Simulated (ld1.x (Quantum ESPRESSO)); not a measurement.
# Pseudopotential generation for Sm: TM, PBEsol, part 2 of 2

Do these settings give a usable potential? It is generated, then checked for transferability, scattering, ghosts and hardness.

ld1.x (Quantum ESPRESSO) 7.5; PBEsol, scalar-relativistic. The steps go on from the part before.

## Step 3: Testing the new file in other configurations

Input file Sm.test.in:

```
 &input
   title='Sm', zed=62., rel=1, dft='PBESOL', iswitch=2,
   config='[Xe] 4f5.5 5d0.5 6s2 6p0'
 /
 &test
   file_pseudo='Sm.UPF', nconf=8,
   configts(1)='4f5.5 5d0.5 6s2 6p0',
   configts(2)='4f6 5d0 6s2 6p0',
   configts(3)='4f6 5d0 6s1 6p0',
   configts(4)='4f6 5d0 6s0 6p0',
   configts(5)='4f6 5d0.5 6s1.5 6p0',
   configts(6)='4f5 5d1 6s2 6p0',
   configts(7)='4f6 5d1 6s0 6p0',
   configts(8)='4f6 5d0 6s1.5 6p0'
 /
```

Launch:

```bash
$ ld1.x < Sm.test.in > Sm.test.out
```

Sm.test.out, the pseudopotential blocks, each with the warnings that came before it:

```text
     ---------------------- Testing the pseudopotential ----------------------

     Sm
     scalar relativistic calculation

     atomic number is 62.00   valence charge is  8.00
     dft =PBESOL   lsd =0 sic =0 latt =0  beta=0.20 tr2=1.0E-14
     mesh =1259 r(mesh) =  99.27220 xmin = -7.00 dx = 0.01250

     n l     nl             e AE (Ry)        e PS (Ry)    De AE-PS (Ry)
     4 3     4F   1( 5.50)       -0.37626       -0.37626       -0.00000
     3 2     5D   1( 0.50)       -0.16418       -0.16418       -0.00000
     1 0     6S   1( 2.00)       -0.28171       -0.28171        0.00000
     2 1     6P   1( 0.00)       -0.09346       -0.09346       -0.00000

     eps = 6.2E-15  iter = 11

     Etot =  -20847.005382 Ry,  -10423.502691 Ha, -283637.957756 eV
     Etotps =   -54.251187 Ry,     -27.125594 Ha,    -738.125004 eV

     Ekin =     122.745062 Ry,      61.372531 Ha,    1670.031652 eV
     Encl =     -56.688922 Ry,     -28.344461 Ha,    -771.292070 eV
     Ehrt =      36.776108 Ry,      18.388054 Ha,     500.364433 eV
     Ecxc =     -28.202616 Ry,     -14.101308 Ha,    -383.716139 eV
     (Ecc =     -15.804243 Ry,      -7.902122 Ha,    -215.027684 eV)
     Epseu=    -128.880820 Ry,     -64.440410 Ha,   -1753.512881 eV

     ---------------------- End of pseudopotential test ----------------------

     ---------------------- Testing the pseudopotential ----------------------

     Sm
     scalar relativistic calculation

     atomic number is 62.00   valence charge is  8.00
     dft =PBESOL   lsd =0 sic =0 latt =0  beta=0.20 tr2=1.0E-14
     mesh =1259 r(mesh) =  99.27220 xmin = -7.00 dx = 0.01250

     n l     nl             e AE (Ry)        e PS (Ry)    De AE-PS (Ry)
     4 3     4F   1( 6.00)       -0.18435       -0.10115       -0.08320  !
     3 2     5D   1( 0.00)       -0.12488       -0.11599       -0.00890  !
     1 0     6S   1( 2.00)       -0.26463       -0.26716        0.00254
     2 1     6P   1( 0.00)       -0.08758       -0.08779        0.00021

     eps = 2.6E-15  iter = 19

     Etot =  -20847.073605 Ry,  -10423.536802 Ha, -283638.885978 eV
     Etotps =   -54.298287 Ry,     -27.149143 Ha,    -738.765830 eV
     dEtot_ae =      -0.068223 Ry
     dEtot_ps =      -0.047100 Ry,   Delta E=      -0.021123 Ry

     Ekin =     129.043534 Ry,      64.521767 Ha,    1755.726725 eV
     Encl =     -57.549186 Ry,     -28.774593 Ha,    -782.996558 eV
     Ehrt =      38.454921 Ry,      19.227460 Ha,     523.205853 eV
     Ecxc =     -28.649802 Ry,     -14.324901 Ha,    -389.800420 eV
     (Ecc =     -15.804243 Ry,      -7.902122 Ha,    -215.027684 eV)
     Epseu=    -135.597754 Ry,     -67.798877 Ha,   -1844.901430 eV

     ---------------------- End of pseudopotential test ----------------------

     Warning: n=4, l=3 expected 0 nodes, found 1
     ---------------------- Testing the pseudopotential ----------------------

     Sm
     scalar relativistic calculation

     atomic number is 62.00   valence charge is  8.00
     dft =PBESOL   lsd =0 sic =0 latt =0  beta=0.20 tr2=1.0E-14
     mesh =1259 r(mesh) =  99.27220 xmin = -7.00 dx = 0.01250

     n l     nl             e AE (Ry)        e PS (Ry)    De AE-PS (Ry)
     4 3     4F   1( 6.00)       -0.63325       -0.53872       -0.09453  !
     3 2     5D   1( 0.00)       -0.53032       -0.51766       -0.01266  !
     1 0     6S   1( 1.00)       -0.61850       -0.62135        0.00285
     2 1     6P   1( 0.00)       -0.38770       -0.38723       -0.00046

     eps = 6.5E-15  iter = 10

     Etot =  -20846.635297 Ry,  -10423.317649 Ha, -283632.922500 eV
     Etotps =   -53.857225 Ry,     -26.928613 Ha,    -732.764877 eV
     dEtot_ae =       0.370084 Ry
     dEtot_ps =       0.393962 Ry,   Delta E=      -0.023878 Ry

     Ekin =     129.532257 Ry,      64.766128 Ha,    1762.376136 eV
     Encl =     -53.974540 Ry,     -26.987270 Ha,    -734.361028 eV
     Ehrt =      35.226204 Ry,      17.613102 Ha,     479.276921 eV
     Ecxc =     -28.394835 Ry,     -14.197417 Ha,    -386.331407 eV
     (Ecc =     -15.804243 Ry,      -7.902122 Ha,    -215.027684 eV)
     Epseu=    -136.246311 Ry,     -68.123156 Ha,   -1853.725499 eV

     ---------------------- End of pseudopotential test ----------------------

     ---------------------- Testing the pseudopotential ----------------------

     Sm
     scalar relativistic calculation

     atomic number is 62.00   valence charge is  8.00
     dft =PBESOL   lsd =0 sic =0 latt =0  beta=0.20 tr2=1.0E-14
     mesh =1259 r(mesh) =  99.27220 xmin = -7.00 dx = 0.01250

     n l     nl             e AE (Ry)        e PS (Ry)    De AE-PS (Ry)
     4 3     4F   1( 6.00)       -1.15663       -1.06154       -0.09510  !
     3 2     5D   1( 0.00)       -0.99661       -0.98586       -0.01075  !
     1 0     6S   1( 0.00)       -1.00026       -1.00806        0.00780  !
     2 1     6P   1( 0.00)       -0.70976       -0.71445        0.00468

     eps = 1.0E-16  iter =  9

     Etot =  -20845.827766 Ry,  -10422.913883 Ha, -283621.935472 eV
     Etotps =   -53.045222 Ry,     -26.522611 Ha,    -721.717014 eV
     dEtot_ae =       1.177616 Ry
     dEtot_ps =       1.205965 Ry,   Delta E=      -0.028349 Ry

     Ekin =     130.091976 Ry,      65.045988 Ha,    1769.991507 eV
     Encl =     -49.816295 Ry,     -24.908148 Ha,    -677.785225 eV
     Ehrt =      31.852566 Ry,      15.926283 Ha,     433.376236 eV
     Ecxc =     -28.121737 Ry,     -14.060868 Ha,    -382.615723 eV
     (Ecc =     -15.804243 Ry,      -7.902122 Ha,    -215.027684 eV)
     Epseu=    -137.051732 Ry,     -68.525866 Ha,   -1864.683809 eV

     ---------------------- End of pseudopotential test ----------------------

     ---------------------- Testing the pseudopotential ----------------------

     Sm
     scalar relativistic calculation

     atomic number is 62.00   valence charge is  8.00
     dft =PBESOL   lsd =0 sic =0 latt =0  beta=0.20 tr2=1.0E-14
     mesh =1259 r(mesh) =  99.27220 xmin = -7.00 dx = 0.01250

     n l     nl             e AE (Ry)        e PS (Ry)    De AE-PS (Ry)
     4 3     4F   1( 6.00)       -0.14184       -0.05669       -0.08516  !
     3 2     5D   1( 0.50)       -0.10080       -0.09480       -0.00600  !
     1 0     6S   1( 1.50)       -0.24920       -0.25460        0.00540  !
     2 1     6P   1( 0.00)       -0.08050       -0.08286        0.00235

     eps = 4.5E-15  iter = 29

     Etot =  -20847.001485 Ry,  -10423.500743 Ha, -283637.904740 eV
     Etotps =   -54.220391 Ry,     -27.110196 Ha,    -737.706007 eV
     dEtot_ae =       0.003897 Ry
     dEtot_ps =       0.030796 Ry,   Delta E=      -0.026899 Ry

     Ekin =     129.000718 Ry,      64.500359 Ha,    1755.144179 eV
     Encl =     -57.703257 Ry,     -28.851628 Ha,    -785.092806 eV
     Ehrt =      38.739709 Ry,      19.369854 Ha,     527.080588 eV
     Ecxc =     -28.705117 Ry,     -14.352559 Ha,    -390.553019 eV
     (Ecc =     -15.804243 Ry,      -7.902122 Ha,    -215.027684 eV)
     Epseu=    -135.552444 Ry,     -67.776222 Ha,   -1844.284949 eV

     ---------------------- End of pseudopotential test ----------------------

     ---------------------- Testing the pseudopotential ----------------------

     Sm
     scalar relativistic calculation

     atomic number is 62.00   valence charge is  8.00
     dft =PBESOL   lsd =0 sic =0 latt =0  beta=0.20 tr2=1.0E-14
     mesh =1259 r(mesh) =  99.27220 xmin = -7.00 dx = 0.01250

     n l     nl             e AE (Ry)        e PS (Ry)    De AE-PS (Ry)
     4 3     4F   1( 5.00)       -0.58784       -0.68627        0.09843  !
     3 2     5D   1( 1.00)       -0.20293       -0.21641        0.01348  !
     1 0     6S   1( 2.00)       -0.29536       -0.29281       -0.00254
     2 1     6P   1( 0.00)       -0.09698       -0.09704        0.00006

     eps = 5.7E-15  iter = 15

     Etot =  -20846.855381 Ry,  -10423.427690 Ha, -283635.916892 eV
     Etotps =   -54.081341 Ry,     -27.040671 Ha,    -735.814131 eV
     dEtot_ae =       0.150001 Ry
     dEtot_ps =       0.169846 Ry,   Delta E=      -0.019845 Ry

     Ekin =     115.155259 Ry,      57.577630 Ha,    1566.767118 eV
     Encl =     -55.759260 Ry,     -27.879630 Ha,    -758.643387 eV
     Ehrt =      35.022599 Ry,      17.511299 Ha,     476.506732 eV
     Ecxc =     -27.709169 Ry,     -13.854585 Ha,    -377.002454 eV
     (Ecc =     -15.804243 Ry,      -7.902122 Ha,    -215.027684 eV)
     Epseu=    -120.790769 Ry,     -60.395385 Ha,   -1643.442141 eV

     ---------------------- End of pseudopotential test ----------------------

     ---------------------- Testing the pseudopotential ----------------------

     Sm
     scalar relativistic calculation

     atomic number is 62.00   valence charge is  8.00
     dft =PBESOL   lsd =0 sic =0 latt =0  beta=0.20 tr2=1.0E-14
     mesh =1259 r(mesh) =  99.27220 xmin = -7.00 dx = 0.01250

     n l     nl             e AE (Ry)        e PS (Ry)    De AE-PS (Ry)
     4 3     4F   1( 6.00)       -0.50220       -0.39046       -0.11174  !
     3 2     5D   1( 1.00)       -0.43978       -0.42917       -0.01061  !
     1 0     6S   1( 0.00)       -0.55188       -0.55982        0.00793  !
     2 1     6P   1( 0.00)       -0.33736       -0.34181        0.00445

     eps = 6.9E-15  iter = 11

     Etot =  -20846.534809 Ry,  -10423.267404 Ha, -283631.555288 eV
     Etotps =   -53.739254 Ry,     -26.869627 Ha,    -731.159802 eV
     dEtot_ae =       0.470573 Ry
     dEtot_ps =       0.511933 Ry,   Delta E=      -0.041360 Ry

     Ekin =     129.639304 Ry,      64.819652 Ha,    1763.832587 eV
     Encl =     -54.567411 Ry,     -27.283706 Ha,    -742.427451 eV
     Ehrt =      36.182065 Ry,      18.091032 Ha,     492.282066 eV
     Ecxc =     -28.602539 Ry,     -14.301269 Ha,    -389.157367 eV
     (Ecc =     -15.804243 Ry,      -7.902122 Ha,    -215.027684 eV)
     Epseu=    -136.390673 Ry,     -68.195336 Ha,   -1855.689638 eV

     ---------------------- End of pseudopotential test ----------------------

     ---------------------- Testing the pseudopotential ----------------------

     Sm
     scalar relativistic calculation

     atomic number is 62.00   valence charge is  8.00
     dft =PBESOL   lsd =0 sic =0 latt =0  beta=0.20 tr2=1.0E-14
     mesh =1259 r(mesh) =  99.27220 xmin = -7.00 dx = 0.01250

     n l     nl             e AE (Ry)        e PS (Ry)    De AE-PS (Ry)
     4 3     4F   1( 6.00)       -0.39836       -0.30878       -0.08958  !
     3 2     5D   1( 0.00)       -0.31873       -0.30762       -0.01111  !
     1 0     6S   1( 1.50)       -0.43695       -0.43947        0.00252
     2 1     6P   1( 0.00)       -0.23249       -0.23230       -0.00019

     eps = 6.1E-15  iter = 16

     Etot =  -20846.898767 Ry,  -10423.449384 Ha, -283636.507194 eV
     Etotps =   -54.122123 Ry,     -27.061061 Ha,    -736.368991 eV
     dEtot_ae =       0.106614 Ry
     dEtot_ps =       0.129065 Ry,   Delta E=      -0.022450 Ry

     Ekin =     129.282578 Ry,      64.641289 Ha,    1758.979088 eV
     Encl =     -55.843168 Ry,     -27.921584 Ha,    -759.785001 eV
     Ehrt =      36.870038 Ry,      18.435019 Ha,     501.642427 eV
     Ecxc =     -28.526292 Ry,     -14.263146 Ha,    -388.119973 eV
     (Ecc =     -15.804243 Ry,      -7.902122 Ha,    -215.027684 eV)
     Epseu=    -135.905280 Ry,     -67.952640 Ha,   -1849.085532 eV

     ---------------------- End of pseudopotential test ----------------------
```

Excitation and ionisation energies from 4f5.5 5d0.5 6s2 6p0, with the error of the potential. A star marks tests that logged a warning.

| valence configuration | charge | ΔE all-electron (eV) | error AE − PS (meV) |
| --- | --- | --- | --- |
| 4f6 5d0 6s2 6p0 | 0 | -0.928 | -287 |
| 4f6 5d0 6s1 6p0 * | +1 | 5.035 | -325 |
| 4f6 5d0 6s0 6p0 | +2 | 16.022 | -386 |
| 4f6 5d0.5 6s1.5 6p0 | 0 | 0.053 | -366 |
| 4f5 5d1 6s2 6p0 | 0 | 2.041 | -270 |
| 4f6 5d1 6s0 6p0 | +1 | 6.402 | -563 |
| 4f6 5d0 6s1.5 6p0 | +0.5 | 1.451 | -305 |

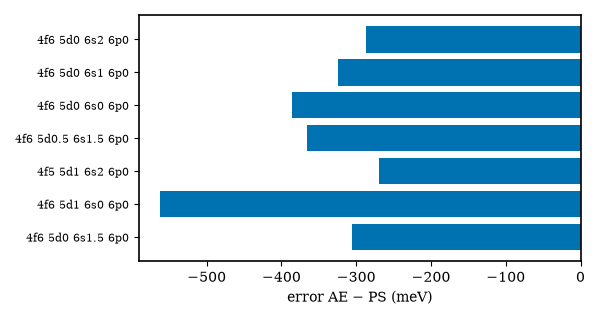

Error of the potential in each test configuration.

## Step 4: Logarithmic derivatives

Taken from the files of the generation run. The phase is arctan(r·u′/u) with u = r·R, unwrapped, with energies in Ry. A pole is an energy at which the radial function vanishes at the test radius. The pseudo phase is shifted by a multiple of π to meet the all-electron one at the reference energy. Levels narrower than the energy grid can be missing from the poles. The last column is the largest difference on the grid between −1 and +1 Ry.

| channel | radius (bohr) | reference (Ry) | poles AE | poles PS | window around the reference with phases within 0.05 rad (Ry) | largest difference near zero (rad) |
| --- | --- | --- | --- | --- | --- | --- |
| s | 3.33 | -0.28 | 1.53 | 1.19, 3.84 | below 1.1 | 0.039 |
| p | 3.33 | -0.09 | -1.74, 2.57 | 1.89 | -1.3 to 0.3 | 0.225 |
| d | 3.33 | -0.16 | 0.34, 4.46 | 0.37 | below 1.0 | 0.040 |
| f | 3.33 | -0.38 | -0.36, 2.64 | -0.36, 4.64 | -0.4 to 0.1 | 0.369 |

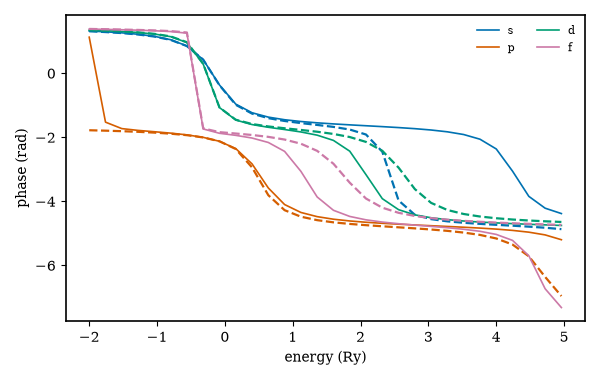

All-electron (solid) and pseudo (dashed) phases against energy.

## Step 5: Plane-wave convergence, by spherical Bessel functions

A separate test, outside the generator: the pseudo-atom's Hamiltonian at the reference potential is diagonalised in spherical Bessel functions j_l(qr) that vanish at 20 bohr, with q² up to the cutoff.

All-electron valence levels (Ry): 6p -0.0935, 5d -0.1642, 4f -0.3763, 6s -0.2817. The lowest levels of each channel (Ry) by cutoff; the last column sums, over occupied levels, occupation times the distance from the level at 400 Ry. A positive value at high cutoff is not a bound level.

| cutoff (Ry) | p #1 | p #2 | d #1 | f #1 | s #1 | Σ f·Δε (mRy) |
| --- | --- | --- | --- | --- | --- | --- |
| 8 | -3.2935 | -0.0679 | -0.1162 | 0.0945 | -0.2813 | 2613.9 |
| 21 | -6.4883 | -0.0929 | -0.1641 | 0.0945 | -0.2817 | 2589.1 |
| 45 | -6.6515 | -0.0934 | -0.1642 | 0.0945 | -0.2817 | 2589.0 |
| 90 | -6.6534 | -0.0934 | -0.1642 | 0.0182 | -0.2817 | 2169.8 |
| 160 | -6.6537 | -0.0934 | -0.1642 | -0.3757 | -0.2817 | 3.1 |
| 230 | -6.6537 | -0.0934 | -0.1642 | -0.3761 | -0.2817 | 0.8 |
| 300 | -6.6537 | -0.0934 | -0.1642 | -0.3762 | -0.2817 | 0.1 |
| 400 | -6.6537 | -0.0934 | -0.1642 | -0.3763 | -0.2817 | 0.0 |

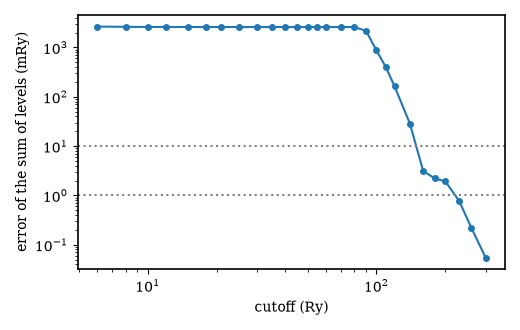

Occupation-weighted error of the valence levels against the cutoff; the dotted lines mark 10 and 1 mRy.

The sum stays within 10 mRy from 160 Ry and within 1 mRy from 230 Ry. The sum leaves out empty levels, which can need more. Ghost test: ghost state, bound below the all-electron valence or empty levels of the same l: p at -90.5 eV.

## Step 6: Summary of results

What follows sums up all 2 parts.

| quantity | value |
| --- | --- |
| cutoffs for 10 and 1 mRy, occupied levels | 160 Ry and 230 Ry |
| bound ghosts | p at -90.53 eV |
| largest test error (AE − PS) | -563 meV, for 4f6 5d1 6s0 6p0 |
| largest phase difference near zero energy, channels read | 0.369 rad |

It has a bound ghost (p), a state that the atom doesn't have, and that rules the file out. By total energies transferability is poor: the largest error is 563 meV on 6.4 eV, for 4f6 5d1 6s0 6p0. It counts as very hard, with 160 Ry needed at the looser tolerance. The slowest occupied level is 4f: taken alone it needs 160 Ry to come within 1 mRy, against 18 Ry for 5d. Of the channels read, f scatters worst near zero energy, by up to 0.37 rad. All of this concerns the isolated atom, not yet a solid.

The calculation behind this took 2.2 s on one thread of Arm Neoverse V1. The machine was shared, so the time is rough.
